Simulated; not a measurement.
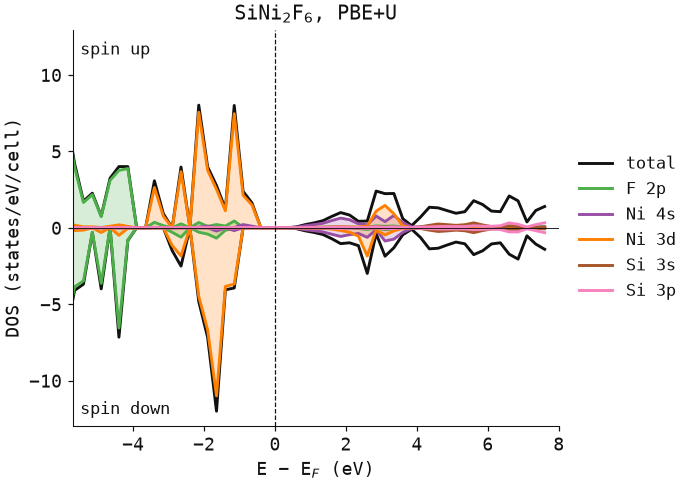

Density of states. Energies are counted from the Fermi level. The partial curves are projected on Löwdin-orthogonalised atomic shells; they sum to less than the total at higher energies, where shells without a projector contribute. Spin-down states are drawn negative.

Structure: SiNi2F6, space group P1 (No. 1), 9 atoms in the cell, a cell with substituted atoms.

Computed with an electronic-structure code: DFT with PBE, PAW plane waves, Ueff = 3.89 eV on Ni d, spin-polarised, 4×4×4 k mesh, 420 eV cutoff.

> Is there a gap at the Fermi level, and how wide?

There is a gap; over the k points computed it is 1.19 eV.

> Where is the centre of the Ni 3d band?

Over the range shown, the centre of the Ni 3d weight lies 1.4 eV below the Fermi level, and about 90 % of the shell is filled.

> Which states form the band edges?

By projected weight, the top eV of the valence band is Ni 3d almost alone; the bottom eV of the conduction band is Ni 4s (65 %).

Gaps of Fe, Co and Ni magnets come out somewhat low on these PAW datasets. The structure was built from a prototype or by substitution, so it need not be a known phase. The atoms aren't at rest in this cell (largest force 4.1 eV/Å), so the relaxed material can differ.

Cost: the run behind this (9 atoms in its input) took 73 s (wall time) on 2 threads (processor not recorded). The program was a development build.
